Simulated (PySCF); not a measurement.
**CoOH₃: single-point calculation**

The run: single-point calculation of CoOH₃, multiplicity 3. Method and program: UKS-based PBE0, Co def2-TZVP, O def2-TZVP, H def2-TZVP; non-relativistic Hamiltonian; density fitting (PySCF 2.14.0).

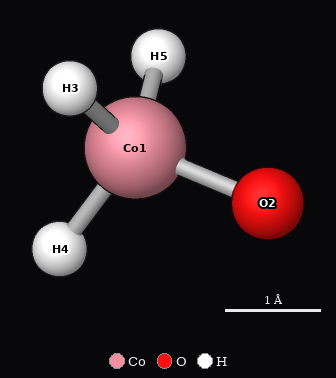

*The structure as given in the input (ball-and-stick view, seen at a tilt; atoms are numbered from 1 in the order of the input). Sticks mark near contacts.*

Bond lengths as drawn: Co–H 1.43 Å and Co–O 1.60 Å.

### Input
```python
from pyscf import gto, scf, dft
mol = gto.M(atom='''
Co     0.000000     0.000000     0.000000
O     -0.000000    -1.306500    -0.923700
H      1.167700     0.000000     0.825500
H     -1.167700     0.000000     0.825500
H      0.000000     1.167700    -0.825500''',
    basis={'Co': 'def2-TZVP', 'O': 'def2-TZVP', 'H': 'def2-TZVP'},
    charge=0, spin=2)
mf = dft.UKS(mol, xc='PBE0')
mf.grids.atom_grid = (50, 194)
aux = {'Co': 'def2-universal-JKFIT', 'O': 'def2-universal-JKFIT', 'H': 'def2-universal-JKFIT'}
mf = mf.density_fit(auxbasis=aux)
mf.conv_tol = 1e-08
mf.diis_space = 10
mf.max_cycle = 60
mf.init_guess = 'minao'
mf.verbose = 4
mf.kernel()
```

The script is an equivalent of the set-up of the self-consistent field. The run itself was carried out by a driver, which started from the orbitals of the step before it where there was one and computed the further properties.

Machine: 4 threads of Arm Neoverse V1, 24 GiB of memory available, shared host.

Launch command:
```bash
OMP_NUM_THREADS=4 python axn.py task.json out
```

### Output
```
init E= -1458.42845235383
  alpha nocc = 20  HOMO = 0.122028432386859  LUMO = 0.127726985935154
  beta  nocc = 18  HOMO = 0.0768324553233839  LUMO = 0.122025535982414
cycle= 1 E= -1443.01757812409  delta_E= 15.4  |g|= 5.67  |ddm|= 18.3
  alpha nocc = 20  HOMO = -1.30589385556981  LUMO = -1.20370368822367
cycle= 2 E= -1412.77217302982  delta_E= 30.2  |g|= 12.1  |ddm|=   20
  alpha nocc = 20  HOMO = -0.837648878729205  LUMO = -0.739482262574677
  beta  nocc = 18  HOMO = -0.870737652070288  LUMO = -0.860778925938801
cycle= 3 E= -1445.02413941276  delta_E= -32.3  |g|= 7.89  |ddm|= 6.22
  alpha nocc = 20  HOMO = -0.622702012328155  LUMO = -0.477614474398213
  beta  nocc = 18  HOMO = -0.723547168578852  LUMO = -0.698614515003178
cycle= 4 E= -1446.06866265088  delta_E= -1.04  |g|= 6.98  |ddm|= 1.23
  alpha nocc = 20  HOMO = -0.767235354280523  LUMO = -0.541824615945662
  beta  nocc = 18  HOMO = -0.875286085803599  LUMO = -0.869043151602167
cycle= 5 E= -1451.16323595154  delta_E= -5.09  |g|= 5.99  |ddm|= 2.07
  alpha nocc = 20  HOMO = -0.513966248224939  LUMO = -0.393103680542434
  beta  nocc = 18  HOMO = -0.56065346421681  LUMO = -0.530287310730664
cycle= 6 E= -1449.57792878718  delta_E= 1.59  |g|= 5.77  |ddm|= 1.77
  alpha nocc = 20  HOMO = -0.53676425982858  LUMO = -0.330743651956894
  beta  nocc = 18  HOMO = -0.671396505419315  LUMO = -0.646544243323369
cycle= 7 E= -1455.88385894851  delta_E= -6.31  |g|= 3.65  |ddm|= 1.98
  alpha nocc = 20  HOMO = -0.342869382356362  LUMO = -0.235791938685796
  beta  nocc = 18  HOMO = -0.355652784088527  LUMO = -0.294293309841758
  HOMO = -0.342869382356  LUMO = -0.294293309842  gap/eV = 1.32182
cycle= 8 E= -1457.47754577497  delta_E= -1.59  |g|= 2.76  |ddm|= 1.13
  alpha nocc = 20  HOMO = -0.36762451999145  LUMO = -0.251048347331487
  beta  nocc = 18  HOMO = -0.389811080507137  LUMO = -0.336260268328068
  HOMO = -0.367624519991  LUMO = -0.336260268328  gap/eV = 0.85346
cycle= 9 E= -1455.95436657811  delta_E= 1.52  |g|= 3.65  |ddm|= 0.39
  alpha nocc = 20  HOMO = -0.375141966754242  LUMO = -0.207648734031157
  beta  nocc = 18  HOMO = -0.394985891433421  LUMO = -0.304227609546416
  HOMO = -0.375141966754  LUMO = -0.304227609546  gap/eV = 1.92968
cycle= 10 E= -1458.03332189006  delta_E= -2.08  |g|=  2.4  |ddm|= 0.598
  alpha nocc = 20  HOMO = -0.396011567582933  LUMO = -0.222206778244107
  beta  nocc = 18  HOMO = -0.422315918974938  LUMO = -0.317583024758974
  HOMO = -0.396011567583  LUMO = -0.317583024759  gap/eV = 2.13415
cycle= 11 E= -1458.08200831498  delta_E= -0.0487  |g|= 2.39  |ddm|= 0.148
  alpha nocc = 20  HOMO = -0.0936425606971321  LUMO = 0.0303004754317962
  beta  nocc = 18  HOMO = -0.0939785564668512  LUMO = -0.0416843467259653
  HOMO = -0.0936425606971  LUMO = -0.041684346726  gap/eV = 1.41386
cycle= 12 E= -1456.85393428194  delta_E= 1.23  |g|= 3.15  |ddm|= 1.57
  alpha nocc = 20  HOMO = -0.312642643033804  LUMO = -0.148603989028935
  beta  nocc = 18  HOMO = -0.349284443422029  LUMO = -0.243192400793895
  HOMO = -0.312642643034  LUMO = -0.243192400794  gap/eV = 1.88984
cycle= 13 E= -1459.11725100286  delta_E= -2.26  |g|= 0.962  |ddm|= 1.22
  alpha nocc = 20  HOMO = -0.289614199455237  LUMO = -0.117415703228975
  beta  nocc = 18  HOMO = -0.317922851697126  LUMO = -0.198993373097686
  HOMO = -0.289614199455  LUMO = -0.198993373098  gap/eV = 2.46592
cycle= 14 E= -1459.3123233256  delta_E= -0.195  |g|= 0.0791  |ddm|= 0.259
  alpha nocc = 20  HOMO = -0.278699788767149  LUMO = -0.104053232710755
  beta  nocc = 18  HOMO = -0.306996958178125  LUMO = -0.183841519600108
  HOMO = -0.278699788767  LUMO = -0.1838415196  gap/eV = 2.58122
cycle= 15 E= -1459.31586375635  delta_E= -0.00354  |g|= 0.0338  |ddm|= 0.0746
  alpha nocc = 20  HOMO = -0.2805168820218  LUMO = -0.105743050803398
  beta  nocc = 18  HOMO = -0.307842173404943  LUMO = -0.181101615776342
  HOMO = -0.280516882022  LUMO = -0.181101615776  gap/eV = 2.70523
cycle= 16 E= -1459.31686590998  delta_E= -0.001  |g|= 0.0484  |ddm|= 0.0407
  alpha nocc = 20  HOMO = -0.282465324691884  LUMO = -0.107309465117791
  beta  nocc = 18  HOMO = -0.308959412523102  LUMO = -0.180091435451772
  HOMO = -0.282465324692  LUMO = -0.180091435452  gap/eV = 2.78574
cycle= 17 E= -1459.31821173586  delta_E= -0.00135  |g|= 0.0224  |ddm|= 0.0358
  alpha nocc = 20  HOMO = -0.284546005647485  LUMO = -0.108409156862927
  beta  nocc = 18  HOMO = -0.309785358804689  LUMO = -0.172092503766265
  HOMO = -0.284546005647  LUMO = -0.172092503766  gap/eV = 3.06002
cycle= 18 E= -1459.32035034281  delta_E= -0.00214  |g|= 0.00849  |ddm|= 0.104
  alpha nocc = 20  HOMO = -0.284481552065579  LUMO = -0.10841776406232
  beta  nocc = 18  HOMO = -0.308942442242646  LUMO = -0.171201173238281
  HOMO = -0.284481552066  LUMO = -0.171201173238  gap/eV = 3.08252
cycle= 19 E= -1459.32089439961  delta_E= -0.000544  |g|= 0.00942  |ddm|= 0.0417
  alpha nocc = 20  HOMO = -0.285193499769875  LUMO = -0.108436552892061
  beta  nocc = 18  HOMO = -0.309171314663068  LUMO = -0.168496667458882
  HOMO = -0.28519349977  LUMO = -0.168496667459  gap/eV = 3.17548
cycle= 20 E= -1459.32139325662  delta_E= -0.000499  |g|= 0.00805  |ddm|= 0.0708
  alpha nocc = 20  HOMO = -0.285379326128734  LUMO = -0.108619166558168
  beta  nocc = 18  HOMO = -0.309020051589592  LUMO = -0.168261085357038
  HOMO = -0.285379326129  LUMO = -0.168261085357  gap/eV = 3.18695
cycle= 21 E= -1459.32144401478  delta_E= -5.08e-05  |g|= 0.00379  |ddm|= 0.013
  alpha nocc = 20  HOMO = -0.285635437006391  LUMO = -0.108961971669167
  beta  nocc = 18  HOMO = -0.308803519832537  LUMO = -0.168538756530921
  HOMO = -0.285635437006  LUMO = -0.168538756531  gap/eV = 3.18636
cycle= 22 E= -1459.3214684634  delta_E= -2.44e-05  |g|= 0.000958  |ddm|= 0.0111
  alpha nocc = 20  HOMO = -0.285624616242188  LUMO = -0.108932724326849
  beta  nocc = 18  HOMO = -0.308742744907477  LUMO = -0.168041605608501
  HOMO = -0.285624616242  LUMO = -0.168041605609  gap/eV = 3.19960
cycle= 23 E= -1459.32147470565  delta_E= -6.24e-06  |g|= 0.000668  |ddm|= 0.00688
  alpha nocc = 20  HOMO = -0.285739812997249  LUMO = -0.109097235769182
  beta  nocc = 18  HOMO = -0.308683482415489  LUMO = -0.16791105258082
  HOMO = -0.285739812997  LUMO = -0.167911052581  gap/eV = 3.20628
cycle= 24 E= -1459.32147755738  delta_E= -2.85e-06  |g|= 0.000474  |ddm|= 0.00451
  alpha nocc = 20  HOMO = -0.285773018707779  LUMO = -0.109184564283118
  beta  nocc = 18  HOMO = -0.308544575390911  LUMO = -0.167940634856535
  HOMO = -0.285773018708  LUMO = -0.167940634857  gap/eV = 3.20638
cycle= 25 E= -1459.32147858988  delta_E= -1.03e-06  |g|= 0.000255  |ddm|= 0.00241
  alpha nocc = 20  HOMO = -0.285796241984421  LUMO = -0.109215839006669
  beta  nocc = 18  HOMO = -0.308513073118398  LUMO = -0.167839412504314
  HOMO = -0.285796241984  LUMO = -0.167839412504  gap/eV = 3.20977
cycle= 26 E= -1459.32147891015  delta_E= -3.2e-07  |g|= 0.000198  |ddm|= 0.00178
  alpha nocc = 20  HOMO = -0.285820234781241  LUMO = -0.109241081855453
  beta  nocc = 18  HOMO = -0.308508903843482  LUMO = -0.167857507513425
  HOMO = -0.285820234781  LUMO = -0.167857507513  gap/eV = 3.20993
cycle= 27 E= -1459.32147898282  delta_E= -7.27e-08  |g|= 8.56e-05  |ddm|= 0.000696
  alpha nocc = 20  HOMO = -0.285823212561539  LUMO = -0.109242077672886
  beta  nocc = 18  HOMO = -0.308507170147806  LUMO = -0.167857510775931
  HOMO = -0.285823212562  LUMO = -0.167857510776  gap/eV = 3.21001
cycle= 28 E= -1459.32147899902  delta_E= -1.62e-08  |g|= 2.79e-05  |ddm|= 0.000285
  alpha nocc = 20  HOMO = -0.28582369031934  LUMO = -0.109243189986914
  beta  nocc = 18  HOMO = -0.308508287913291  LUMO = -0.167854657249549
  HOMO = -0.285823690319  LUMO = -0.16785465725  gap/eV = 3.21010
cycle= 29 E= -1459.321479004  delta_E= -4.97e-09  |g|= 3.05e-05  |ddm|= 0.000157
  alpha nocc = 20  HOMO = -0.285827379733888  LUMO = -0.109248215988571
  beta  nocc = 18  HOMO = -0.308513255902092  LUMO = -0.167859411838656
  HOMO = -0.285827379734  LUMO = -0.167859411839  gap/eV = 3.21007
```

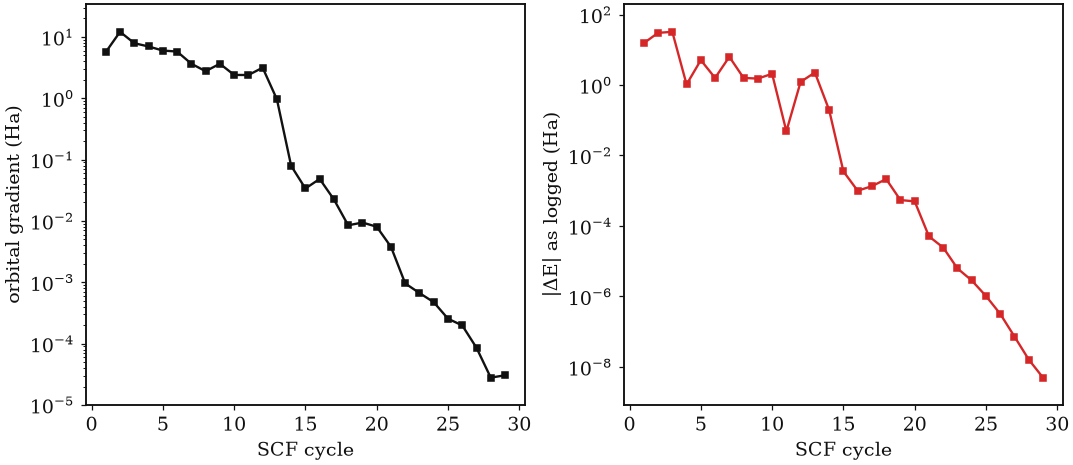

*Convergence of the self-consistent field: orbital gradient and size of the energy change against the SCF cycle.*

The residual comes down, with one marked jump up, by a factor of about 2, at step 2.

```
Extra cycle  E= -1459.32147900218  delta_E= 1.81e-09  |g|= 0.000126  |ddm|= 6.34e-05
converged SCF energy = -1459.32147900218  <S^2> = 2.1615663  2S+1 = 3.1058437
```

### Results in brief

| quantity | value |
| --- | --- |
| outcome | converged |
| SCF energy | −1459.321479 hartree |
| wall time | 14 s (CPU time 43 s) |
| peak memory | 0.52 GiB |
